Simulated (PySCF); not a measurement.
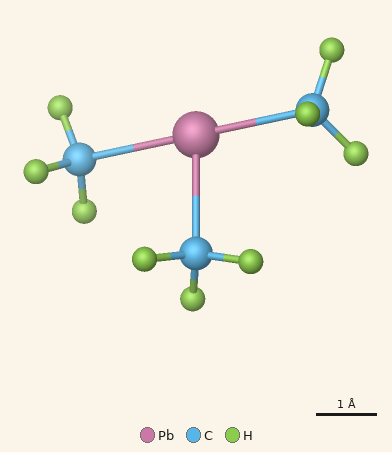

This is the input geometry for a relaxation of C$_{3}$H$_{9}$Pb (charge +1). A ball-and-stick model, seen at a tilt.

All numbers below come from RKS PBE, Pb def2-SVP with ECP60, C def2-SVP, H def2-SVP; non-relativistic Hamiltonian with scalar-relativistic core potentials; density fitting in PySCF.

Input file:
```
mol = gto.M(atom='''
Pb    -0.13406     0.00000     0.00000
C     -0.13406     0.00000     2.18500
H     -1.16176     0.00000     2.54830
H      0.37974    -0.89000     2.54830
H      0.37974     0.89000     2.54830
C     -0.13406     0.00000    -2.18500
H     -1.16176     0.00000    -2.54830
H      0.37974     0.89000    -2.54830
H      0.37974    -0.89000    -2.54830
C      2.05094     0.00000     0.00000
H      2.41424     0.00000    -1.02770
H      2.41424     0.89000     0.51380
H      2.41424    -0.89000     0.51380''',
    basis={'Pb': 'def2-SVP', 'C': 'def2-SVP', 'H': 'def2-SVP'},
    ecp={'Pb': 'def2-SVP'},
    charge=1, spin=0)
mf = dft.RKS(mol, xc='PBE')
mf.grids.atom_grid = (50, 194)  # f atoms: at least (60, 302), unpruned
mf = mf.density_fit()  # Pb def2-universal-JKFIT, C def2-universal-JKFIT, H def2-universal-JKFIT
mf.conv_tol = 1e-08; mf.max_cycle = 55
mf.kernel(dm0)
# quasi-Newton relaxation in Cartesian coordinates to a largest gradient under 0.00045 Eh/bohr, steps kept in the point group
```

Run as
```bash
OMP_NUM_THREADS=2 python run.py
```

### What does the optimiser find from here?

The largest moves after the best rigid fit, 0.91 Å, are those of H3 and H7. By element the largest moves are H 0.91 Å, C 0.81 Å, Pb 0.74 Å. Some distances before and after: Pb1–C10 2.185 → 2.251 Å, C10–H12 1.090 → 1.108 Å, C10–H11 1.090 → 1.104 Å. Bond angles that change, for instance: C2–Pb1–C6 180.0° → 120.7°, C6–Pb1–C10 90.0° → 120.2°, C2–Pb1–C10 90.0° → 119.1°. The energy falls by 107.2 kJ/mol in 15 geometry steps. The largest force component goes from 1.5 to 0.015 eV/Å.

The structure at the end:

```xyz
13

Pb    0.6071    0.0000   -0.0119
C    -0.4970    0.0000    1.9484
H    -1.5831    0.0000    1.7467
H    -0.1805   -0.9073    2.4993
H    -0.1805    0.9073    2.4993
C    -0.5142    0.0000   -1.9612
H    -1.5978    0.0000   -1.7504
H    -0.2018    0.9074   -2.5142
H    -0.2018   -0.9074   -2.5142
C     2.8576    0.0000    0.0007
H     3.2235    0.0000   -1.0413
H     3.1777    0.9073    0.5494
H     3.1777   -0.9073    0.5494
```

The end point in the same view:

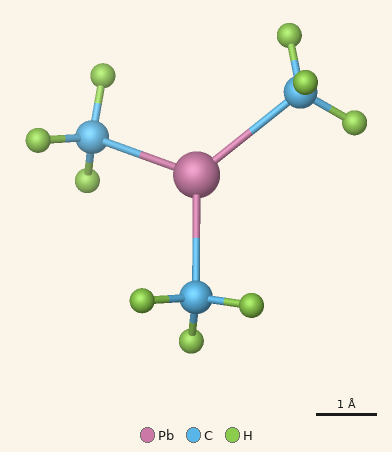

Time and hardware: the PySCF run behind this (13 atoms in its input) took 1.7 min (wall time) on 2 threads of AMD EPYC 7R43 (Zen 3). The host was shared, so the time is rough.
